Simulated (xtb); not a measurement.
Run report: C2H6O2Si, geometry relaxation (part 1 of 4)

The run: geometry relaxation of C2H6O2Si, SMILES C=C[SiH](O)O. Method and program: GFN1-xTB (xtb 6.7.1 later snapshot).

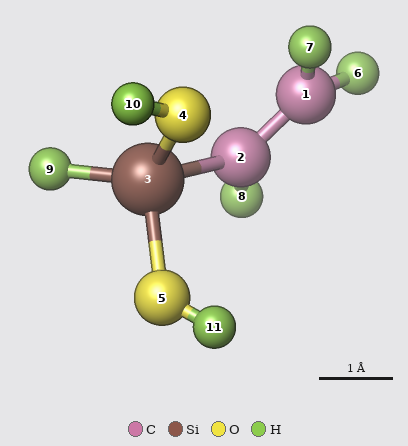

*The input geometry (ball-and-stick view, seen at a tilt; atoms are numbered from 1 in the order of the input).*

Bond lengths as drawn: C–C 1.25 Å, C–H 0.97 to 1.10 Å, C–Si 1.80 Å, H–O 0.86 to 1.00 Å, H–Si 1.42 Å and O–Si 1.59 to 1.72 Å.

Input file (coord):
```
$coord
      0.148740343269      1.451857684289      3.041476403063  c
     -0.878420291771     -0.180431050379      1.664149517129  c
      0.232833155815     -1.273939969655     -1.362643713945  si
      2.426691802938      0.680395891172     -1.970549710976  o
     -2.144876945973     -0.629543361158     -3.493555583857  o
     -0.353624449701      1.980300697779      4.996228003637  h
      1.766308111426      2.229687854446      2.635827793151  h
     -2.524844177851     -1.035853375214      2.562166268813  h
      0.819763192863     -3.870744918332     -1.612843452846  h
      3.576061026458      0.159606268486     -3.371460378945  h
     -3.002415764067      0.737465620135     -3.665463969414  h
$end
```

Hardware: 1 thread of Arm Neoverse V2, 24 GiB of memory available, shared host.

Launched with:
```bash
xtb coord --gfn 1 -o lax -c 0 > out.txt
```

Output:
```
* xtb version 6.7.1
   ID    Z sym.   atoms
    1    6 c      1, 2
    2   14 si     3
    3    8 o      4, 5
    4    1 h      6-11

           -------------------------------------------------
          |                Calculation Setup                |
           -------------------------------------------------

          program call               : xtb coord --gfn 1 -o lax -c 0
          coordinate file            : coord
          omp threads                :                     1

           -------------------------------------------------
          |                 G F N 1 - x T B                 |
           -------------------------------------------------

      * Hamiltonian:
        H0-scaling (s, p, d)           1.850000    2.250000    2.000000
        zeta-weighting                 0.000000
      * Dispersion:
        s8                             2.400000
        a1                             0.630000
        a2                             5.000000
        s9                             0.000000
      * Repulsion:
        kExp                           1.500000
        rExp                           1.000000
      * Coulomb:
        alpha                          2.000000
        third order                    atomic
        anisotropic                    false
      * Halogen bond correction:
        rad-scale                      1.300000
        damping                        0.440000

          ...................................................
          :                      SETUP                      :
          :.................................................:
          :  # basis functions                  38          :
          :  # atomic orbitals                  37          :
          :  # shells                           23          :
          :  # electrons                        30          :
          :  # halogen bonds                     0          :
          :  max. iterations                   250          :
          :  Hamiltonian                  GFN1-xTB          :
          :  restarted?                      false          :
          :  GBSA solvation                  false          :
          :  PC potential                    false          :
          :  electronic temp.          300.0000000     K    :
          :  accuracy                    1.0000000          :
          :  -> integral cutoff          0.2500000E+02      :
          :  -> integral neglect         0.1000000E-07      :
          :  -> SCF convergence          0.1000000E-05 Eh   :
          :  -> wf. convergence          0.2000000E-04 e    :
          :  Broyden damping             0.4000000          :
          :  net charge                          0          :
          :  unpaired electrons                  0          :
          ...................................................

 iter      E             dE          RMSdq      gap      omega  full diag
   1    -19.0442923 -0.190443E+02  0.796E+00    5.27       0.0  T
   2    -19.0521773 -0.788505E-02  0.473E+00    5.09       1.0  T
   3    -19.0518787  0.298664E-03  0.416E-01    4.99       1.0  T
   4    -19.0530824 -0.120374E-02  0.169E-01    5.02       1.0  T
   5    -19.0534463 -0.363942E-03  0.288E-02    5.04       1.0  T
   6    -19.0534492 -0.284418E-05  0.979E-03    5.04       3.1  T
   7    -19.0534495 -0.268061E-06  0.228E-03    5.04      13.2  T
   8    -19.0534495 -0.131803E-07  0.537E-04    5.04      56.2  T
   9    -19.0534495 -0.113060E-08  0.126E-04    5.04     238.7  T
  10    -19.0534495 -0.389839E-10  0.174E-05    5.04    1736.7  T

   *** convergence criteria satisfied after 10 iterations ***

         #    Occupation            Energy/Eh            Energy/eV
      -------------------------------------------------------------
         1        2.0000           -0.7628539             -20.7583
       ...           ...                  ...                  ...
         9        2.0000           -0.5289858             -14.3944
        10        2.0000           -0.5203157             -14.1585
        11        2.0000           -0.4927740             -13.4091
        12        2.0000           -0.4898497             -13.3295
        13        2.0000           -0.4680282             -12.7357
        14        2.0000           -0.4382447             -11.9252
        15        2.0000           -0.4170086             -11.3474 (HOMO)
        16                         -0.2317895              -6.3073 (LUMO)
        17                         -0.1462283              -3.9791
        18                         -0.1111258              -3.0239
        19                         -0.0928520              -2.5266
        20                         -0.0890398              -2.4229
       ...                                ...                  ...
        37                          1.5717510              42.7695
      -------------------------------------------------------------
                  HL-Gap            0.1852191 Eh            5.0401 eV
             Fermi-level           -0.3243990 Eh           -8.8273 eV

 SCC (total)                   0 d,  0 h,  0 min,  0.006 sec
 SCC setup                      ...        0 min,  0.000 sec (  0.972%)
 Dispersion                     ...        0 min,  0.000 sec (  0.438%)
 classical contributions        ...        0 min,  0.000 sec (  0.106%)
 integral evaluation            ...        0 min,  0.001 sec ( 22.074%)
 iterations                     ...        0 min,  0.002 sec ( 34.576%)
 molecular gradient             ...        0 min,  0.003 sec ( 39.709%)
 printout                       ...        0 min,  0.000 sec (  1.964%)

         :::::::::::::::::::::::::::::::::::::::::::::::::::::
         ::                     SUMMARY                     ::
         :::::::::::::::::::::::::::::::::::::::::::::::::::::
         :: total energy             -18.784452694622 Eh    ::
         :: gradient norm              0.297262985178 Eh/a0 ::
         :: HOMO-LUMO gap              5.040066899407 eV    ::
         ::.................................................::
         :: SCC energy               -19.053449474288 Eh    ::
         :: -> electrostatic           0.077868412086 Eh    ::
         :: repulsion energy           0.272536512659 Eh    ::
         :: dispersion energy         -0.003539732992 Eh    ::
         :: halogen bond corr.         0.000000000000 Eh    ::
         :: add. restraining           0.000000000000 Eh    ::
         :: total charge              -0.000000000000 e     ::
         :::::::::::::::::::::::::::::::::::::::::::::::::::::

      -----------------------------------------------------------
     |                   =====================                   |
     |                        A N C O P T                        |
     |                   =====================                   |
     |               Approximate Normal Coordinate               |
     |                Rational Function Optimizer                |
      -----------------------------------------------------------

          ...................................................
          :                      SETUP                      :
          :.................................................:
          :   optimization level               lax          :
          :   max. optcycles                   200          :
          :   ANC micro-cycles                  20          :
          :   degrees of freedom                27          :
          :.................................................:
          :   RF solver                   davidson          :
          :   write xtbopt.log                true          :
          :   linear?                        false          :
          :   energy convergence         0.2000000E-04 Eh   :
          :   grad. convergence          0.2500000E-02 Eh/α :
          :   maximum RF displ.          1.0000000          :
          :   Hlow (freq-cutoff)         0.1000000E-01      :
          :   Hmax (freq-cutoff)         5.0000000          :
          :   S6 in model hess.         20.0000000          :
          ...................................................

generating ANC from exact Hessian ...
Using Lindh-Hessian (1995)
 Shifting diagonal of input Hessian by    3.4138502180000255E-003
 Lowest  eigenvalues of input Hessian
    0.000000    0.000000    0.000000    0.000000    0.000000    0.000000
    0.010000    0.013149    0.017134    0.023582    0.030582    0.037142
    0.052084    0.073317    0.077728    0.108865    0.111343    0.148595
 Highest eigenvalues
    1.139538    1.214101    1.708092    1.832370    1.976455    2.274189

........................................................................
.............................. CYCLE    1 ..............................
........................................................................

 iter      E             dE          RMSdq      gap      omega  full diag
   1    -19.0534495 -0.190534E+02  0.143E-06    5.04       0.0  T
   2    -19.0534495  0.000000E+00  0.557E-07    5.04   54171.5  T
   3    -19.0534495 -0.710543E-14  0.377E-07    5.04   79885.8  T
     SCC iter.                  ...        0 min,  0.001 sec
     gradient                   ...        0 min,  0.002 sec
 * total energy  :   -18.7844527 Eh     change       -0.7993606E-12 Eh
   gradient norm :     0.2972630 Eh/α   predicted     0.0000000E+00 (-100.00%)
   displ. norm   :     0.3443679 α      lambda       -0.7050822E-01
   maximum displ.:     0.1465234 α      in ANC's #17, #9, #22, ...

........................................................................
.............................. CYCLE    2 ..............................
........................................................................

 iter      E             dE          RMSdq      gap      omega  full diag
   1    -19.0243527 -0.190244E+02  0.258E-01    4.76       0.0  T
   2    -19.0248680 -0.515276E-03  0.968E-02    4.77       1.0  T
   3    -19.0248750 -0.700231E-05  0.543E-02    4.78       1.0  T
   4    -19.0248815 -0.645078E-05  0.181E-02    4.77       1.7  T
   5    -19.0248835 -0.205044E-05  0.294E-03    4.77      10.2  T
   6    -19.0248835 -0.353203E-07  0.855E-04    4.77      35.3  T
   7    -19.0248835 -0.279064E-08  0.120E-04    4.77     250.2  T
   8    -19.0248835 -0.354206E-10  0.262E-05    4.77    1152.3  T
     SCC iter.                  ...        0 min,  0.001 sec
     gradient                   ...        0 min,  0.002 sec
 * total energy  :   -18.8262078 Eh     change       -0.4175513E-01 Eh
   gradient norm :     0.0752916 Eh/α   predicted    -0.3943487E-01 (  -5.56%)
   displ. norm   :     0.2655625 α      lambda       -0.1048588E-01
   maximum displ.:     0.1495055 α      in ANC's #5, #9, #17, ...

........................................................................
.............................. CYCLE    3 ..............................
........................................................................

 iter      E             dE          RMSdq      gap      omega  full diag
   1    -19.0191624 -0.190192E+02  0.132E-01    4.68       0.0  T
   2    -19.0193841 -0.221697E-03  0.380E-02    4.69       1.0  T
   3    -19.0193891 -0.495506E-05  0.208E-02    4.69       1.4  T
   4    -19.0193907 -0.162237E-05  0.915E-03    4.69       3.3  T
   5    -19.0193909 -0.250359E-06  0.214E-03    4.69      14.1  T
   6    -19.0193910 -0.160140E-07  0.745E-04    4.69      40.5  T
   7    -19.0193910 -0.155998E-08  0.123E-04    4.69     244.6  T
   8    -19.0193910 -0.270397E-10  0.168E-05    4.69    1796.5  T
     SCC iter.                  ...        0 min,  0.001 sec
     gradient                   ...        0 min,  0.002 sec
 * total energy  :   -18.8334255 Eh     change       -0.7217683E-02 Eh
   gradient norm :     0.0322959 Eh/α   predicted    -0.5612688E-02 ( -22.24%)
   displ. norm   :     0.2578357 α      lambda       -0.4498369E-02
   maximum displ.:     0.1527997 α      in ANC's #5, #1, #12, ...

........................................................................
.............................. CYCLE    4 ..............................
........................................................................

 iter      E             dE          RMSdq      gap      omega  full diag
   1    -19.0167316 -0.190167E+02  0.102E-01    4.62       0.0  T
   2    -19.0168687 -0.137127E-03  0.294E-02    4.63       1.0  T
   3    -19.0168724 -0.370927E-05  0.156E-02    4.63       1.9  T
   4    -19.0168734 -0.936165E-06  0.646E-03    4.63       4.7  T
   5    -19.0168735 -0.153730E-06  0.160E-03    4.63      18.9  T
   6    -19.0168735 -0.104901E-07  0.639E-04    4.63      47.2  T
   7    -19.0168735 -0.777472E-09  0.153E-04    4.63     197.0  T
   8    -19.0168735 -0.303686E-10  0.180E-05    4.63    1679.4  T
     SCC iter.                  ...        0 min,  0.001 sec
     gradient                   ...        0 min,  0.002 sec
 * total energy  :   -18.8364530 Eh     change       -0.3027530E-02 Eh
   gradient norm :     0.0320382 Eh/α   predicted    -0.2398711E-02 ( -20.77%)
   displ. norm   :     0.2228732 α      lambda       -0.2389117E-02
   maximum displ.:     0.1289614 α      in ANC's #5, #7, #12, ...

........................................................................
.............................. CYCLE    5 ..............................
........................................................................

 iter      E             dE          RMSdq      gap      omega  full diag
   1    -19.0172940 -0.190173E+02  0.632E-02    4.60       0.0  T
   2    -19.0173326 -0.386432E-04  0.250E-02    4.61       1.2  T
   3    -19.0173342 -0.157864E-05  0.132E-02    4.61       2.3  T
   4    -19.0173346 -0.385217E-06  0.425E-03    4.61       7.1  T
   5    -19.0173347 -0.132162E-06  0.117E-03    4.61      25.7  T
   6    -19.0173347 -0.538770E-08  0.480E-04    4.61      62.9  T
   7    -19.0173347 -0.281986E-09  0.127E-04    4.61     237.5  T
   8    -19.0173347 -0.189289E-10  0.173E-05    4.61    1742.0  T
     SCC iter.                  ...        0 min,  0.001 sec
     gradient                   ...        0 min,  0.002 sec
 * total energy  :   -18.8382576 Eh     change       -0.1804597E-02 Eh
   gradient norm :     0.0376143 Eh/α   predicted    -0.1253896E-02 ( -30.52%)
   displ. norm   :     0.2833360 α      lambda       -0.3080344E-02
   maximum displ.:     0.1477804 α      in ANC's #5, #4, #12, ...

........................................................................
.............................. CYCLE    6 ..............................
........................................................................

 iter      E             dE          RMSdq      gap      omega  full diag
   1    -19.0219322 -0.190219E+02  0.776E-02    4.60       0.0  T
   2    -19.0219608 -0.285341E-04  0.371E-02    4.61       1.0  T
   3    -19.0219622 -0.146358E-05  0.186E-02    4.62       1.6  T
   4    -19.0219631 -0.876711E-06  0.469E-03    4.62       6.4  T
   5    -19.0219633 -0.205899E-06  0.143E-03    4.62      21.1  T
   6    -19.0219633 -0.693797E-08  0.654E-04    4.62      46.1  T
   7    -19.0219633 -0.312145E-09  0.765E-05    4.62     394.0  T
   8    -19.0219633 -0.124700E-10  0.159E-05    4.62    1897.1  T
     SCC iter.                  ...        0 min,  0.001 sec
     gradient                   ...        0 min,  0.002 sec
 * total energy  :   -18.8404960 Eh     change       -0.2238395E-02 Eh
   gradient norm :     0.0405688 Eh/α   predicted    -0.1663820E-02 ( -25.67%)
   displ. norm   :     0.2358627 α      lambda       -0.3294385E-02
   maximum displ.:     0.1084060 α      in ANC's #5, #18, #4, ...

........................................................................
.............................. CYCLE    7 ..............................
........................................................................

 iter      E             dE          RMSdq      gap      omega  full diag
   1    -19.0310575 -0.190311E+02  0.803E-02    4.62       0.0  T
   2    -19.0310841 -0.265890E-04  0.413E-02    4.63       1.0  T
   3    -19.0310849 -0.760776E-06  0.195E-02    4.63       1.5  T
   4    -19.0310857 -0.843128E-06  0.498E-03    4.63       6.1  T
   5    -19.0310860 -0.272274E-06  0.144E-03    4.63      20.9  T
   6    -19.0310860 -0.544837E-08  0.635E-04    4.63      47.5  T
   7    -19.0310860 -0.421696E-09  0.549E-05    4.63     549.5  T
   8    -19.0310860 -0.813571E-11  0.199E-05    4.63    1513.9  T
     SCC iter.                  ...        0 min,  0.001 sec
     gradient                   ...        0 min,  0.002 sec
 * total energy  :   -18.8429616 Eh     change       -0.2465600E-02 Eh
   gradient norm :     0.0310870 Eh/α   predicted    -0.1738831E-02 ( -29.48%)
   displ. norm   :     0.2146495 α      lambda       -0.2881248E-02
   maximum displ.:     0.1022413 α      in ANC's #18, #7, #21, ...
```

The xtb run behind this (11 atoms in its input) needed 0.14 s of wall time on one thread of Arm Neoverse V2. The machine was shared with other jobs.
